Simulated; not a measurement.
Geometry relaxation of AlSiH₅OF₂ (part 1 of 2)

AlSiH₅OF₂, computed with RKS r2SCAN-D4/def2-SVP.

The input holds or restrains some coordinates. It belongs to a series of runs on one base structure; here: pulled along the bonds that form and break, towards end B. Figures and captions count atoms from 1; the log counts them from 0 in places.

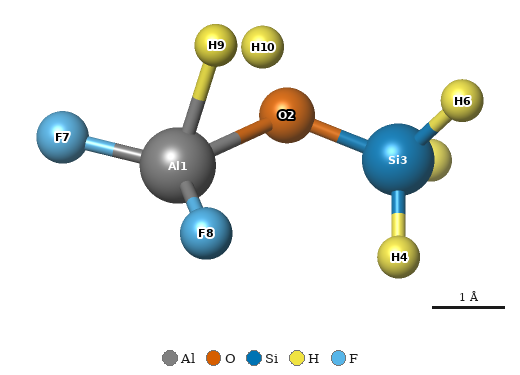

*The structure as given in the input (ball-and-stick view, seen at a tilt; atoms are numbered from 1 in the order of the input). Sticks mark near contacts.*

Bond lengths as drawn: Al–F 1.69 Å, Al–H 1.86 Å, Al–O 2.13 Å, H–Si 1.46 Å and O–Si 1.68 Å.

**Input file**
```yaml
crystal:
  periodic: [false, false, false]
  atoms:
    - { symbol: Al, position_ang: [0.0, 0.0, 0.0] }
    - { symbol: O, position_ang: [0.0, 0.0, 2.13] }
    - { symbol: Si, position_ang: [-1.3147, -0.4067, 3.0936] }
    - { symbol: H, position_ang: [-2.239, -1.2403, 2.3304] }
    - { symbol: H, position_ang: [-0.8506, -1.1432, 4.2657] }
    - { symbol: H, position_ang: [-1.9987, 0.8095, 3.5233] }
    - { symbol: F, position_ang: [1.4635, 0.0, -0.845] }
    - { symbol: F, position_ang: [-1.4635, 0.0, -0.845] }
    - { symbol: H, position_ang: [0.0834, 1.7631, 0.5865] }
    - { symbol: H, position_ang: [0.0646, 1.3656, 1.5323] }
basis:
  gaussian: { orbitals: def2-SVP }
hamiltonian:
  xc: r2scan
  dispersion: d4
relax:
  f_tol: 0.15
  max_steps: 25
  restrain:
    - { distance: [0, 8], at: 1.56, k: 30.0 }
    - { distance: [9, 1], at: 1.01, k: 30.0 }
    - { distance: [0, 1], at: 2.98, k: 30.0 }
    - { distance: [9, 8], at: 1.86, k: 30.0 }
output:
  orbitals: {}
```

Command:
```bash
dft run input.yaml --threads 4 --pin off --max-ram 5120MiB --backend cpu --events-out ev --progress --plain --runs-dir out
```

**The program's output**
```
The last accepted step is kept in [file] (removed where the run ends without a failure and the disk answers)
Engine: dft, aarch64-unknown-linux-gnu
Functional definition: r2SCAN
  parameter k0 = 0.174
  parameter k1 = 0.065
  parameter a1 = 4.9479
  exchange = r2scan_x(k0 = k0, k1 = k1, a1 = a1)
  correlation = r2scan_c
1118 factors; their error is unknown
mean field evaluation 1: about -22017.3097 eV, gradient 6.9e1 eV
mean field evaluation 2: about -21976.4264 eV, gradient 1.6e2 eV
mean field evaluation 4: about -22025.2112 eV, gradient 1.2e1 eV
mean field evaluation 8: about -22025.4338 eV, gradient 1.4e-1 eV
mean field evaluation 16: about -22025.3606 eV, gradient 4.2e-5 eV
mean field -22025.36059806 eV, -809.4170726530 hartree, gradient 4.2e-5 eV, S^2 0.000000; 0 other end points of the search recorded, 0 dependent functions left out
the calculation of the forces begins
reference -22025.36061160 eV, -809.4170731506 hartree; 29, 29 occupied and 74, 74 virtual orbitals, 1118 factors
relax step   1: F+E_penalty+E_count = -22025.40965428 eV  Δ(F+E_penalty+E_count) = +0.000e0 eV  max|allowed force component| = 2.974e0 eV/Å  E_restraint = 26.10371708 eV  max|allowed force component, restraints' pulls added| = 2.689e1 eV/Å  Δτ_max = 0.0000 Å  (27 SCF iters, accepted)
  distance Al 0 - H 8 = 1.8600 Å
  distance H 9 - O 1 = 1.4921 Å
  distance Al 0 - O 1 = 2.1300 Å
  distance H 9 - H 8 = 1.0261 Å
these checks for a lower state are left out or cut short: starts, cluster_reference, orbital_swaps, neighbouring_geometries, increment
1118 factors; their error is unknown
mean field -22024.88713077 eV, -809.3996730513 hartree, gradient 1.6e-5 eV, S^2 0.000000; 0 other end points of the search recorded, 0 dependent functions left out
[... from here on the field's lines of each further geometry are left out, up to the last ...]
relax step   2: F+E_penalty+E_count = -22024.93377041 eV  Δ(F+E_penalty+E_count) = +4.759e-1 eV  max|allowed force component| = 3.669e0 eV/Å  E_restraint = 11.98182431 eV  max|allowed force component, restraints' pulls added| = 1.799e1 eV/Å  Δτ_max = 0.1950 Å  (35 SCF iters, accepted)
relax step   3: F+E_penalty+E_count = -22025.31986522 eV  Δ(F+E_penalty+E_count) = -3.861e-1 eV  max|allowed force component| = 3.324e0 eV/Å  E_restraint = 3.49436447 eV  max|allowed force component, restraints' pulls added| = 9.436e0 eV/Å  Δτ_max = 0.1949 Å  (34 SCF iters, accepted)
relax step   4: F+E_penalty+E_count = -22025.72569992 eV  Δ(F+E_penalty+E_count) = -4.058e-1 eV  max|allowed force component| = 1.426e0 eV/Å  E_restraint = 0.39298861 eV  max|allowed force component, restraints' pulls added| = 3.938e0 eV/Å  Δτ_max = 0.1945 Å  (34 SCF iters, accepted)
relax step   5: F+E_penalty+E_count = -22025.93496857 eV  Δ(F+E_penalty+E_count) = -2.093e-1 eV  max|allowed force component| = 1.193e0 eV/Å  E_restraint = 0.01711666 eV  max|allowed force component, restraints' pulls added| = 5.206e-1 eV/Å  Δτ_max = 0.1942 Å  (35 SCF iters, accepted)
relax step   6: F+E_penalty+E_count = -22026.02233893 eV  Δ(F+E_penalty+E_count) = -8.737e-2 eV  max|allowed force component| = 1.023e0 eV/Å  E_restraint = 0.00973697 eV  max|allowed force component, restraints' pulls added| = 4.395e-1 eV/Å  Δτ_max = 0.1936 Å  (27 SCF iters, accepted)
relax step   7: F+E_penalty+E_count = -22026.03897564 eV  Δ(F+E_penalty+E_count) = -1.664e-2 eV  max|allowed force component| = 5.999e-1 eV/Å  E_restraint = 0.01967430 eV  max|allowed force component, restraints' pulls added| = 5.876e-1 eV/Å  Δτ_max = 0.1261 Å  (27 SCF iters, accepted)
relax step   8: F+E_penalty+E_count = -22026.04069180 eV  Δ(F+E_penalty+E_count) = -1.716e-3 eV  max|allowed force component| = 8.196e-1 eV/Å  E_restraint = 0.01567991 eV  max|allowed force component, restraints' pulls added| = 2.654e-1 eV/Å  Δτ_max = 0.0999 Å  (28 SCF iters, accepted)
relax step   9: F+E_penalty+E_count = -22026.04497740 eV  Δ(F+E_penalty+E_count) = -4.286e-3 eV  max|allowed force component| = 7.369e-1 eV/Å  E_restraint = 0.01384832 eV  max|allowed force component, restraints' pulls added| = 1.617e-1 eV/Å  Δτ_max = 0.1635 Å  (28 SCF iters, accepted)
the calculation of the forces begins
reference -22026.00586332 eV, -809.4407857140 hartree; 29, 29 occupied and 74, 74 virtual orbitals, 1118 factors
relax step  10: F+E_penalty+E_count = -22026.04954151 eV  Δ(F+E_penalty+E_count) = -4.564e-3 eV  max|allowed force component| = 8.304e-1 eV/Å  E_restraint = 0.01394298 eV  max|allowed force component, restraints' pulls added| = 9.949e-2 eV/Å  Δτ_max = 0.0982 Å  (29 SCF iters, accepted)
  distance Al 0 - H 8 = 1.5642 Å
  distance H 9 - O 1 = 0.9876 Å
  distance Al 0 - O 1 = 2.9619 Å
  distance H 9 - H 8 = 1.8689 Å
1118 factors; their error is unknown
mean field evaluation 96: about -22026.0058 eV, gradient 7.0e-3 eV
```

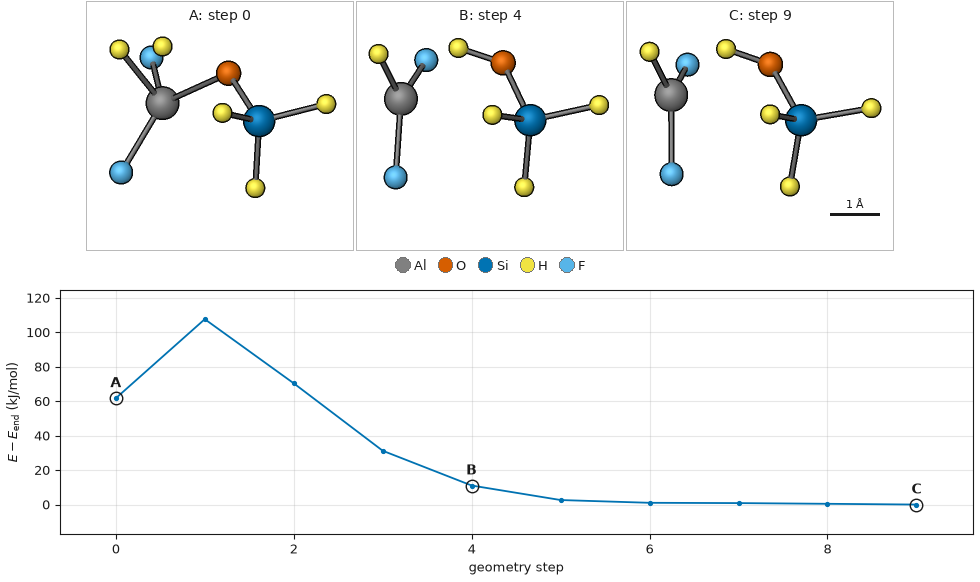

*Frames of the restrained relaxation (ball-and-stick view, seen at a tilt) above the curves, on which the letters mark them (the first geometry is step 0 here and step 1 in the log).*

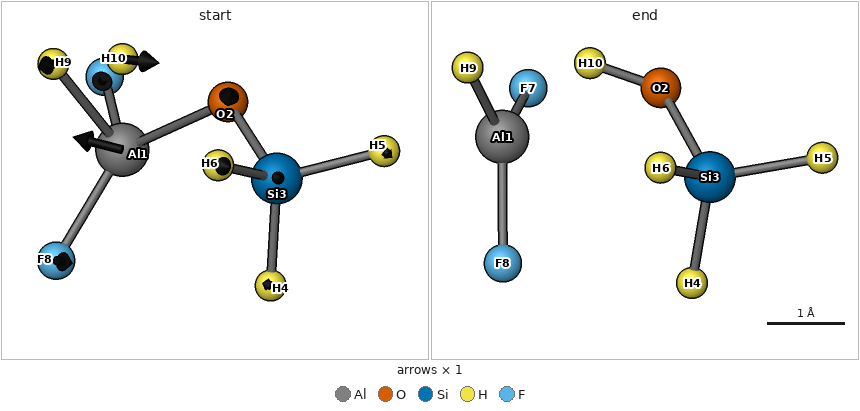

*Before (left) and after (right) the restrained relaxation, at one scale (ball-and-stick view, seen at a tilt). The black arrows give the displacements, at true length.*

Al1 moves most after the best rigid fit: 0.71 Å. Largest moves by element: Al 0.71 Å, H 0.56 Å, F 0.38 Å, O 0.35 Å, Si 0.15 Å. Among the contacts that change: Al1–O2 2.130 → 2.962 Å, O2–H10 1.492 → 0.988 Å, Al1–H9 1.860 → 1.564 Å, Al1–F7 1.690 → 1.655 Å. New bonds form: O2–H10 (1.49 → 0.99 Å). Bonds break: Al1–O2 (2.13 → 2.96 Å). Among the angles that change: F7–Al1–H9 96.8° → 121.9°, F8–Al1–H9 101.3° → 119.2°, O2–Si3–H5 109.5° → 107.4°. The energy falls by 61.7 kJ/mol in 9 geometry steps. The largest force component goes from 3 to 0.83 eV/Å. (Atoms are counted from 1 in the order of the input.)

```
mean field -22026.00584912 eV, -809.4407851923 hartree, gradient 1.3e-5 eV, S^2 0.000000; 1 other end points of the search recorded, 0 dependent functions left out
the calculation of the forces begins
reference -22026.00586332 eV, -809.4407857140 hartree; 29, 29 occupied and 74, 74 virtual orbitals, 1118 factors
Total energy: -22026.04955571 eV, -809.4423913796 hartree
Atom 0 at     0.114197     0.456258    -0.532472 Å, force    -0.050078    -0.159587     0.453305 eV/Å
Atom 1 at     0.000324     0.201476     2.416213 Å, force     0.074784     0.626406    -0.830407 eV/Å
Atom 2 at    -1.364128    -0.362784     3.226783 Å, force    -0.014336     0.099491    -0.056154 eV/Å
Atom 3 at    -2.256970    -1.122864     2.302115 Å, force     0.024397     0.016020     0.010297 eV/Å
Atom 4 at    -0.894853    -1.260312     4.315099 Å, force     0.015401     0.003329    -0.019722 eV/Å
Atom 5 at    -2.121356     0.792287     3.796526 Å, force    -0.009497    -0.017561     0.018186 eV/Å
Atom 6 at     1.500886    -0.167298    -1.185013 Å, force     0.016560     0.006886     0.009669 eV/Å
Atom 7 at    -1.327398    -0.284259    -0.872886 Å, force    -0.002442    -0.009505     0.004151 eV/Å
Atom 8 at     0.111615     1.789616     0.285461 Å, force     0.031616     0.193280    -0.164096 eV/Å
Atom 9 at    -0.017316     1.105879     2.019974 Å, force    -0.086406    -0.758760     0.574770 eV/Å
Dipole moment:    -0.150291     0.373135     0.215966 e Å
```

**Trajectory as extended XYZ (Å, eV, eV/Å), 10 frames, from step=1 to step=10**
```
10
Properties=species:S:1:pos:R:3:forces:R:3 step=1 energy=-22025.40965
Al    0.0000    0.0000    0.0000    0.1836   1.8069   1.9604
O     0.0000    0.0000    2.1300   -0.0930  -0.0244  -2.9737
Si   -1.3147   -0.4067    3.0936    0.6088   0.0147  -0.2026
H    -2.2390   -1.2403    2.3304   -0.4755  -0.3968  -0.3191
H    -0.8506   -1.1432    4.2657    0.1470  -0.3014   0.4957
H    -1.9987    0.8095    3.5233   -0.3209   0.5399   0.1784
F     1.4635    0.0000   -0.8450   -0.9431  -0.5554   0.6770
F    -1.4635    0.0000   -0.8450    0.9117  -0.4703   0.7411
H     0.0834    1.7631    0.5865   -0.0290  -0.2548   1.4058
H     0.0646    1.3656    1.5323    0.0104  -0.3584  -1.9630
10
Properties=species:S:1:pos:R:3:forces:R:3 step=2 energy=-22024.93377
Al    0.0035    0.0809   -0.1038    0.2202   2.6868   1.7246
O     0.0144    0.0679    2.2393    0.7803   1.9806  -3.6685
Si   -1.3211   -0.4083    3.1033   -0.1887   0.2243   0.5304
H    -2.2421   -1.2437    2.3265   -0.2471  -0.3068  -0.3758
H    -0.8500   -1.1466    4.2716    0.0991  -0.3607   0.4465
H    -2.0030    0.8141    3.5260   -0.4281   0.4057   0.2220
F     1.4743   -0.0059   -0.8571   -0.0277  -0.8680   0.0533
F    -1.4725   -0.0050   -0.8550    0.0970  -0.7488   0.2443
H     0.0830    1.7578    0.4424   -0.1235  -0.7523   0.8783
H     0.0586    1.2370    1.6787   -0.1814  -2.2609  -0.0551
10
Properties=species:S:1:pos:R:3:forces:R:3 step=3 energy=-22025.31987
Al    0.0070    0.1780   -0.2377    0.1437   2.9097   1.4512
O     0.0321    0.1425    2.3429    1.0378   2.2753  -3.3244
Si   -1.3274   -0.4028    3.1148   -0.4136   0.2899   0.6872
H    -2.2418   -1.2461    2.3212   -0.0291  -0.1726  -0.3745
H    -0.8495   -1.1515    4.2769    0.0624  -0.3517   0.3513
H    -2.0113    0.8194    3.5300   -0.5701   0.3541   0.2791
F     1.4893   -0.0240   -0.8694    0.8943  -1.1260  -0.4812
F    -1.4854   -0.0212   -0.8633   -0.7254  -0.9783  -0.2255
H     0.0798    1.7429    0.3295   -0.1791  -0.6343   0.2847
H     0.0521    1.1107    1.8271   -0.2208  -2.5663   1.3521
```

Timing: a run of the r2SCAN-D4/def2-SVP relaxation behind this (10 atoms in its input) took 19 s of wall time on 4 threads of Arm Neoverse V2, with a peak memory of 0.18 GiB. The host was shared with other jobs. The program was a development build.
